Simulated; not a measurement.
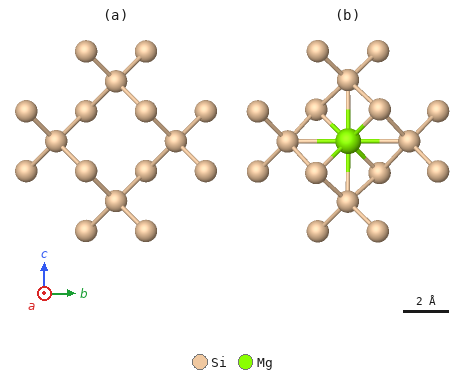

Left: perfect Si. Right: the same region with one point defect, after relaxing the atoms in a supercell of 64 sites. A ball-and-stick model of the atoms within 5.4 Å of one point, in a slice 4.2 Å thick across the line of sight, seen along the a axis.

Level of theory: DFT, HSE06, PAW, plane waves. Set-up: plane-wave cutoff 420 eV; k-point mesh 1 × 1 × 1; mesh shifted by (0.25, 0.25, 0.25); no spin polarisation. Fermi-Dirac smearing of 0.01 eV. The axes drawn are those of the host's conventional cell.

> What kind of defect was made?

An extra magnesium atom is put between the host's atoms (an interstitial).

The charge state of the cell is 0.

> How does the lattice respond?

The Mg atom starts with 10 Si at 2.35 to 2.72 Å around its place and ends with 10 Si at 2.49 to 2.77 Å. Of the host's atoms, a silicon atom moves furthest from its site, by 0.15 Å.

Time and hardware: the HSE06 relaxation behind this (65 atoms in its input) took 22 s on one NVIDIA GB300 GPU, with 8 threads of Arm Neoverse V2. The machine was shared, and the program was a development build.
